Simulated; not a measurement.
**The blue phosphorene monolayer under a gate**

Wanted: Fermi level and gate voltage of the blue phosphorene monolayer as it is charged.

Calculated with an electronic-structure code; plane-wave DFT, PBE-D3(BJ), built-in PAW, in the first sound run; inputs show where later runs differ.

### Step 1. The starting structure

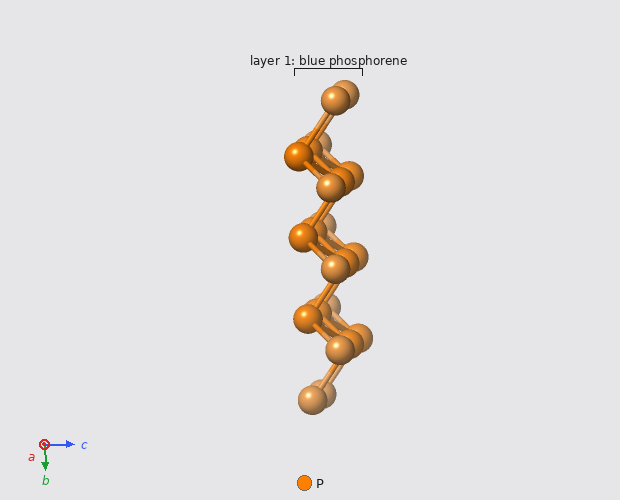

The cell as given, from the side, with the c axis across the page (phosphorus orange). 2×3×1 cells are drawn. Some periodic images of atoms are drawn too.

The cell holds 2 atoms: 2 P. Its edges and angles: a = 3.280 Å, b = 3.280 Å, c = 33.440 Å, α = 90.0°, β = 90.0°, γ = 120.0°. Vacuum lies along c.

### Step 2. Relaxation

The starting cell is a guess, so the in-plane lattice and the atoms are relaxed first, with the slab cut off from its images along the normal.

File input.yaml:

```yaml
crystal:
  lattice:
    - [3.28, 0.0, 0.0]
    - [-1.64, 2.8405633244, 0.0]
    - [0.0, 0.0, 33.4399999991]
  atoms:
    - { symbol: P, position: [0.6666666667, 0.3333333333, 0.4814593302] }
    - { symbol: P, position: [0.3333333333, 0.6666666667, 0.5185406698] }
  periodic: [true, true, false]
kpoints:
  mp_grid: { grid: [12, 12, 1] }
hamiltonian:
  xc: pbe
  dispersion: d3bj
scf:
  occupations: { method: fermi_dirac, width: 0.05 }
  convergence: { dr2_threshold: 1.0e-09 }
relax:
  f_tol: 0.004
  max_steps: 90
  cell: {}
output:
  write_potential: true
  write_density: true
  volumetric_format: npy
```

Run with:

```sh
dft run input.yaml --threads 4 --pin off --max-ram 8192MiB --backend cpu --events-out ev --progress --plain --runs-dir out
```

Numbers of over 12 decimals in the logs are rounded to 6 here.

The program printed:

```text
Warning: relax.cell: scf.convergence.dr2_threshold = 1e-9 eV is looser than the 1.58305999271e-10 eV advised for a relaxation that steers and ends on the stress (1e-10 eV for each atom of the cell: 2, times the square of relax.cell.stress_2d_tol = 0.05 N/m over 11.2 Å (the atoms' height at the walk's start and 5 Å past either face), 4.448e-2 GPa, over a crystal's default 0.05). What an SCF threshold leaves in a stress goes as its square root, and in the free energy as the threshold itself, and one threshold admits the most on a small cell: [figures from the program's tests cut] Set scf.convergence.dr2_threshold to 1.58305999271e-10 eV or tighter. [rest of the remark cut]
Engine: dft, x86_64-unknown-linux-gnu
Pseudopotentials: kind: paw
Pseudopotential: P, paw, valence charge 5, recommended cutoff 420 eV (normal), P.paw
Functional definition: PBE
  parameter kappa = 0.804
  parameter beta = 0.066725
  exchange = pbe_x(kappa = kappa, mu = beta*pi^2/3)
  correlation = pbe_c(beta = beta)
Crystal: 2 atoms, lattice volume = 311.562 Å³
Basis set: ecut = 420 eV, 6231 PW (Γ), exchange–correlation on 48×48×450 points (8 copies of the dense FFT grid, shifted against one another)
Bands: 9, of which v1, the nominal top of the filled ones, is band 5 counted from 1 (4 counted from 0)
Symmetry: 12 space group operations
Space group: P-3m1 (ITA 164), of the structure as read, at distance tolerance 6.8e-5 Å
k-points: 19 of 144
Non-local potential: P, projectors of the file, l = 0: 2, l = 1: 2, l = 2: 2
PAW form: soft (Blöchl's): semilocal exchange-correlation on the pseudo side does not see the compensation charge
PAW one-centre angular grid: P, 110 points (default); XC on 64 Gauss nodes
Initial density: superposition of atomic densities (neutral atoms: chi_scale 0, normalization atom), corrected by the library's trained network
Initial wavefunctions: pseudopotential atomic-orbital guess
Functional: x = pbe(κ = 0.804, μ = 0.219515), c = pbe(β = 0.066725)
SCF iter   1: F=—  HF=-1511.745277 eV  |F-HF|=—  |Δ(HF+E_count)|=         —  Δρ=1.12e-3  dr2=4.33e-3  ethr=1.77e-3  ⟨swp⟩=12.6  Hψ=2429  notcnv=0
preconditioner: auto → none  [insulator: Δε(μ)=1.877 eV  Ē_g=10.017 eV  σ=0.050 eV  W_gap=1.00  n_scr=16 (ndim 8)  ℏωp=6.7 eV  f_vac=0.817  D(μ)=0.00/eV (n_scr^D=0)  ε∞_Penn≈1.4]
SCF iter   2: F=—  HF=-1511.744161 eV  |F-HF|=—  |Δ(HF+E_count)|=   1.12e-3  Δρ=4.20e-4  dr2=4.44e-4  ethr=4.33e-5  ⟨swp⟩=3.6  Hψ=558  notcnv=0
SCF iter   3: F=—  HF=-1511.744157 eV  |F-HF|=—  |Δ(HF+E_count)|=   3.93e-6  Δρ=8.81e-5  dr2=1.10e-5  ethr=4.44e-6  ⟨swp⟩=2.8  Hψ=349  notcnv=0
SCF iter   4: F=—  HF=-1511.744177 eV  |F-HF|=—  |Δ(HF+E_count)|=   2.01e-5  Δρ=1.57e-5  dr2=3.24e-7  ethr=1.10e-7  ⟨swp⟩=2.8  Hψ=332  notcnv=0
SCF iter   5: F=—  HF=-1511.744150 eV  |F-HF|=—  |Δ(HF+E_count)|=   2.64e-5  Δρ=1.82e-6  dr2=5.35e-9  ethr=3.24e-9  ⟨swp⟩=3.5  Hψ=349  notcnv=0
SCF iter   6: F=-1511.744150 eV  HF=-1511.744150 eV  |F-HF|=5.04e-10  |Δ(HF+E_count)|=   9.06e-9  Δρ=1.32e-7  dr2=2.94e-11  ethr=1.00e-11  ⟨swp⟩=12.5  Hψ=1250  notcnv=0
SCF 1 converged in 6 iterations: F = -1511.744150 eV  dr2 = 2.94e-11
  greatest PAW one-centre occupation: 0.818 electrons in one spin orbital (limit 2), on the P atom at site 1 (counted from 0), in its partial waves of l = 0
relax step   1: F+E_penalty+E_count = -1511.74415038 eV  Δ(F+E_penalty+E_count) = +0.000e0 eV  max|allowed force component| = 2.329e-3 eV/Å  Δτ_max = 0.0000 Å  P = -0.707 N/m  Ω = 311.562 Å³  fix = [c, alpha, beta]  reactions: c +0.000 N/m  (6 SCF iters, accepted)
Crystal: 2 atoms, lattice volume = 307.785 Å³
Basis set: ecut = 420 eV, 6147 PW (Γ), exchange–correlation on 48×48×450 points (8 copies of the dense FFT grid, shifted against one another)
Initial density: handed on by an earlier stage of this run
Initial wavefunctions: those handed on with the density
iter 1 solved again at ethr=1.17e-5 eV; its pass at ethr=3.10e-3 eV (dr2=1.17e-3 eV) is discarded
SCF iter   1: F=—  HF=-1511.747168 eV  |F-HF|=—  |Δ(HF+E_count)|=         —  Δρ=3.84e-4  dr2=1.07e-3  ethr=1.17e-5  ⟨swp⟩=3.5  Hψ=2044  notcnv=0
preconditioner: auto → none  [insulator: Δε(μ)=1.973 eV  Ē_g=10.048 eV  σ=0.050 eV  W_gap=1.00  n_scr=16 (ndim 8)  ℏωp=6.7 eV  f_vac=0.814  D(μ)=0.00/eV (n_scr^D=0)  ε∞_Penn≈1.4]
SCF iter   2: F=—  HF=-1511.746746 eV  |F-HF|=—  |Δ(HF+E_count)|=   4.22e-4  Δρ=1.04e-4  dr2=2.13e-5  ethr=1.07e-5  ⟨swp⟩=2.0  Hψ=241  notcnv=0
SCF iter   3: F=—  HF=-1511.746742 eV  |F-HF|=—  |Δ(HF+E_count)|=   3.99e-6  Δρ=4.67e-5  dr2=3.75e-6  ethr=2.13e-7  ⟨swp⟩=3.0  Hψ=321  notcnv=0
SCF iter   4: F=—  HF=-1511.746743 eV  |F-HF|=—  |Δ(HF+E_count)|=   7.71e-7  Δρ=6.03e-6  dr2=1.03e-7  ethr=3.75e-8  ⟨swp⟩=2.8  Hψ=290  notcnv=0
SCF iter   5: F=—  HF=-1511.746717 eV  |F-HF|=—  |Δ(HF+E_count)|=   2.61e-5  Δρ=9.71e-7  dr2=5.50e-9  ethr=1.03e-9  ⟨swp⟩=3.5  Hψ=357  notcnv=0
SCF iter   6: F=-1511.746717 eV  HF=-1511.746717 eV  |F-HF|=4.32e-11  |Δ(HF+E_count)|=   1.97e-9  Δρ=1.78e-7  dr2=1.05e-10  ethr=1.00e-11  ⟨swp⟩=11.7  Hψ=1179  notcnv=0
SCF 2 converged in 6 iterations: F = -1511.746717 eV  dr2 = 1.05e-10
relax step   2: F+E_penalty+E_count = -1511.74671675 eV  Δ(F+E_penalty+E_count) = -2.566e-3 eV  max|allowed force component| = 1.456e-1 eV/Å  Δτ_max = 0.0065 Å  P = -0.272 N/m  Ω = 307.785 Å³  energy of the carried Pulay correction = +6.231e-5 eV  fix = [c, alpha, beta]  reactions: c -0.000 N/m  (6 SCF iters, accepted)
Crystal: 2 atoms, lattice volume = 304.147 Å³
Basis set: ecut = 420 eV, 6039 PW (Γ), exchange–correlation on 48×48×450 points (8 copies of the dense FFT grid, shifted against one another)
iter 1 solved again at ethr=7.34e-6 eV; its pass at ethr=3.10e-3 eV (dr2=7.34e-4 eV) is discarded
SCF iter   1: F=—  HF=-1511.744869 eV  |F-HF|=—  |Δ(HF+E_count)|=         —  Δρ=5.07e-4  dr2=7.46e-4  ethr=7.34e-6  ⟨swp⟩=4.2  Hψ=2161  notcnv=0
preconditioner: auto → none  [insulator: Δε(μ)=1.958 eV  Ē_g=10.161 eV  σ=0.050 eV  W_gap=1.00  n_scr=16 (ndim 8)  ℏωp=6.7 eV  f_vac=0.814  D(μ)=0.00/eV (n_scr^D=0)  ε∞_Penn≈1.4]
SCF iter   2: F=—  HF=-1511.744669 eV  |F-HF|=—  |Δ(HF+E_count)|=   2.00e-4  Δρ=2.05e-4  dr2=1.00e-4  ethr=7.34e-6  ⟨swp⟩=2.0  Hψ=250  notcnv=0
SCF iter   3: F=—  HF=-1511.744653 eV  |F-HF|=—  |Δ(HF+E_count)|=   1.63e-5  Δρ=2.79e-5  dr2=1.24e-6  ethr=1.00e-6  ⟨swp⟩=2.6  Hψ=292  notcnv=0
SCF iter   4: F=—  HF=-1511.744630 eV  |F-HF|=—  |Δ(HF+E_count)|=   2.36e-5  Δρ=4.22e-6  dr2=8.85e-8  ethr=1.24e-8  ⟨swp⟩=3.2  Hψ=342  notcnv=0
SCF iter   5: F=—  HF=-1511.744630 eV  |F-HF|=—  |Δ(HF+E_count)|=   1.67e-8  Δρ=1.18e-6  dr2=2.80e-9  ethr=8.85e-10  ⟨swp⟩=2.9  Hψ=297  notcnv=0
SCF iter   6: F=-1511.744630 eV  HF=-1511.744630 eV  |F-HF|=8.96e-11  |Δ(HF+E_count)|=  8.13e-10  Δρ=2.30e-7  dr2=7.31e-11  ethr=1.00e-11  ⟨swp⟩=11.7  Hψ=1184  notcnv=0
SCF 3 converged in 6 iterations: F = -1511.744630 eV  dr2 = 7.31e-11
relax step   3: F+E_penalty+E_count = -1511.74462955 eV  Δ(F+E_penalty+E_count) = +2.087e-3 eV  max|allowed force component| = 2.754e-1 eV/Å  Δτ_max = 0.0104 Å  P = +0.533 N/m  Ω = 304.147 Å³  energy of the carried Pulay correction = +1.230e-4 eV  fix = [c, alpha, beta]  (6 SCF iters, rejected (line search))
[...]
relax step   4: F+E_penalty+E_count = -1511.74759803 eV  Δ(F+E_penalty+E_count) = -8.813e-4 eV  max|allowed force component| = 2.732e-3 eV/Å  Δτ_max = 0.0036 Å  P = -0.008 N/m  Ω = 306.563 Å³  energy of the carried Pulay correction = +8.263e-5 eV  fix = [c, alpha, beta]  reactions: c -0.000 N/m  (6 SCF iters, accepted)
Initial wavefunctions: pseudopotential atomic-orbital guess (no wavefunctions were taken with the density)
iter 1 solved again at ethr=2.84e-6 eV; its pass at ethr=3.10e-3 eV (dr2=2.84e-4 eV) is discarded
SCF iter   1: F=—  HF=-1511.747553 eV  |F-HF|=—  |Δ(HF+E_count)|=         —  Δρ=4.21e-6  dr2=5.64e-9  ethr=2.84e-6  ⟨swp⟩=4.6  Hψ=3106  notcnv=0
eigensolver tolerance schedule: the retry pair's looser diagonalisation over-reported the residual by 50267.89 of it (diagonalisation noise at an unbounded share of the residual, at the tolerance the schedule requests for it); recorded, not acted on — ethr = c·dr2/N_el stays at c = 1.0e-1
preconditioner: auto → none  [insulator: Δε(μ)=1.980 eV  Ē_g=10.079 eV  σ=0.050 eV  W_gap=1.00  n_scr=16 (ndim 8)  ℏωp=6.7 eV  f_vac=0.814  D(μ)=0.00/eV (n_scr^D=0)  ε∞_Penn≈1.4]
SCF iter   2: F=—  HF=-1511.747527 eV  |F-HF|=—  |Δ(HF+E_count)|=   2.53e-5  Δρ=2.21e-6  dr2=1.74e-9  ethr=5.64e-11  ⟨swp⟩=6.1  Hψ=608  notcnv=0
SCF iter   3: F=-1511.747527 eV  HF=-1511.747527 eV  |F-HF|=2.39e-9  |Δ(HF+E_count)|=   1.15e-8  Δρ=9.16e-7  dr2=2.84e-10  ethr=1.00e-11  ⟨swp⟩=16.1  Hψ=1627  notcnv=0
SCF 5 converged in 3 iterations: F = -1511.747527 eV  dr2 = 2.84e-10
relax step   5: F+E_penalty+E_count = -1511.74752747 eV  Δ(F+E_penalty+E_count) = +7.056e-5 eV  max|allowed force component| = 2.686e-3 eV/Å  Δτ_max = 0.0000 Å  P = -0.011 N/m  Ω = 306.563 Å³  fix = [c, alpha, beta]  reactions: c -0.000 N/m  stress off target by 1.06e-2 N/m on what of the cell is left free  SCF on the basis re-selected at this cell (its energy is not comparable with the rows above)  (3 SCF iters)
basis re-selected at this cell: Δ(F+E_penalty+E_count) = +7.056e-5 eV, ΔP = -0.002 N/m vs the last step (what re-selecting the basis moved, of the pressure what is left beyond the Pulay correction that the steps carried, after the strain that the cell walked since its last selection, with what the two solves' SCF thresholds leave and, on support functions, any second-order correction that the steps lacked; it is no m [...]
WARN: The output density's exchange-correlation potential varies sharply where the density is thin. Do not read a vacuum level from v_tot or v_xc, or from such a field of the output density. On a cell that repeats whose density bears no net charge and no dipole along the vacuum's axis use v_es (v_loc + v_h of the components); under efield.dipole_correction with no amplitude use v_es + v_field, which holds any externa [...]
SCF converged after 3 iterations
Free energy (F): -1511.747527 eV
Harris-Foulkes:  -1511.747527 eV  (|F-HF|=2.39e-9)
Internal energy: -1511.747527 eV  (E = F + TS)
E sigma→0 (E₀):  -1511.747527 eV
Fermi energy:    -5.183369 eV
--- Per-component energies (eV) ---
  E_band       = -113.859628
  E_kinetic    = 139.160972
  E_local      = -7396.744457  (includes V_loc(G=0)·N_el)
  E_nonlocal   = 68.018352
  E_hartree    = 3605.505521
  E_xc         = -122.036770
  E_vxc        = -120.221589  (∫ρ·V_xc dr)
  E_paw        = -1138.685960  (= ΣΔE_a)
  E_vpaw       = -15.083920  (= ΣTr[D̂ρ^β])
  E_aug_tail   = 0.000007  (compensation charges beyond the density's cutoff)
  E_ewald      = 3333.462343
  E_disp       = -0.427535  (pairwise vdW)
  E_smearing   = -0.000000  (= −TS)
  E_closure    = -0.000000  (closes the sum)
  Σ components = -1511.747527   (vs F -1511.747527, Δ=0.00e0)
--- Forces (eV/Å), atoms counted from 1 ---
  atom   1  P      0.00000000     0.00000000     0.00268624
  atom   2  P     -0.00000000    -0.00000000    -0.00268624
  max |Σ_I F_I| component: 3.70e-17 eV/Å
--- 2D stress c σ (N/m, compression-positive) ---
       -0.010635       0.000000       0.000000
        0.000000      -0.010635       0.000000
        0.000000       0.000000      -0.000000
  P = ½ c Tr σ = -0.0106 N/m
--- Band table (eV; the first three rows and the last of 19) ---
  k-point 0: bands = ["-20.3977", "-12.6358", "-6.6414", "-6.1979", "-6.1979", "-2.1705", "-2.1688", "-2.1688", "-0.8365"]
  k-point 1: bands = ["-20.2838", "-12.5559", "-7.0988", "-6.5722", "-6.4548", "-2.4777", "-1.8430 (-1.8430°)", "-1.3274", "-0.6835"]
  k-point 2: bands = ["-19.9440", "-12.3581", "-8.7293", "-7.0066", "-6.3939", "-3.1673", "-1.1942 (-1.1942°)", "-0.4605", "-0.2418"]
  k-point 18: bands = ["-15.8188", "-15.8188", "-11.5770", "-7.9030", "-7.9030", "-4.0386", "-0.6151", "-0.6151", "2.1625"]
  ° read free of the cell's end (the report's vacuum.weakly_bound_levels)
--- Relaxed structure (4 steps of the walk, 3 accepted, 1 SCFs on fresh bases) ---
  F+E_penalty+E_count = -1511.74752747 eV   max|allowed force component| = 2.686e-3 eV/Å   (the final SCF, on the basis selected at the relaxed cell)
  cell:  # Å, volume = 306.5628 Å³
    - [3.253578, 0, 0]
    - [-1.626789, 2.817681, 0]
    - [0, 0, 33.4399999991]
  atoms:
    - { symbol: P, position: [0.666667, 0.333333, 0.481372] }
    - { symbol: P, position: [0.333333, 0.666667, 0.518628] }
```

Run time: 7.2 s. Hardware: 4 threads of Intel Xeon Platinum 8488C (Sapphire Rapids), shared host; peak memory 0.61 GiB.

Step by step:

| step | energy less that of the first step (eV) | largest force component (eV/Å) | volume (Å³) |
| --- | --- | --- | --- |
| 1 | 0.0000 | 0.0023 | 311.56 |
| 2 | -0.0026 | 0.1456 | 307.78 |
| 3 | -0.0005 | 0.2754 | 304.15 |
| 4 | -0.0034 | 0.0027 | 306.56 |
| 5* | -0.0034 | 0.0027 | 306.56 |

Relaxation steps marked * repeat the geometry before them on a plane-wave basis chosen anew for their cell, so energy and pressure can jump there. Relaxation step 3 was tried and not accepted.

Forces are held to the 12 operations that the run works with; a distortion that breaks them can't arise in this run.

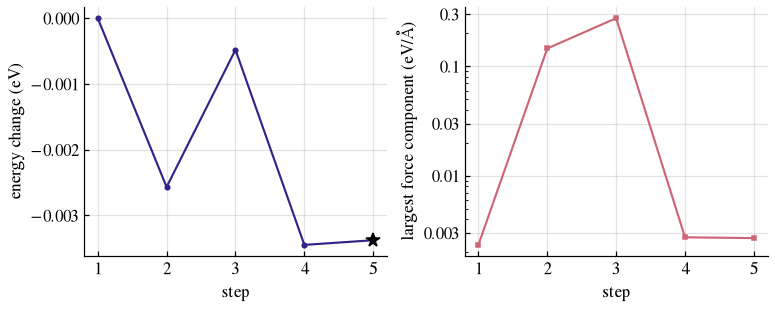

Energy and largest force along the relaxation. Stars mark steps on a basis chosen anew.

| cell as run | before | after | change |
| --- | --- | --- | --- |
| a (Å) | 3.280 | 3.254 | -0.8 % |
| b (Å) | 3.280 | 3.254 | -0.8 % |

Final coordinates:

```cif
data_structure
_symmetry_space_group_name_H-M 'P 1'
_symmetry_Int_Tables_number 1
_cell_length_a 3.2536
_cell_length_b 3.2536
_cell_length_c 33.4400
_cell_angle_alpha 90.000
_cell_angle_beta 90.000
_cell_angle_gamma 120.000
_cell_volume 306.56
loop_
_atom_site_label
_atom_site_type_symbol
_atom_site_fract_x
_atom_site_fract_y
_atom_site_fract_z
_atom_site_occupancy
P1 P 0.66667 0.33333 0.48137 1
P2 P 0.33333 0.66667 0.51863 1
```

Numbers from this step:

```yaml
gap_on_the_k_mesh: 1.980 eV
```

The lattice constant a goes from 3.280 to 3.254 Å.

(Part 1 of 3 ends here.)

[Logs are printed without paths, hosts, clocks, repeated set-up lines and the standing remarks that a program may print on its own settings, such as how far it seeks lower states.]

[Hosts, paths, dates, database ids (printed as entryN), source tags and the programs' standing remarks are cut or masked in the printed files.]

[Maps of the electrostatic potential energy from the program leave out the sawtooth potential of an applied field or a dipole correction, so their vacuum need not be flat; planar profiles and work functions include it.]
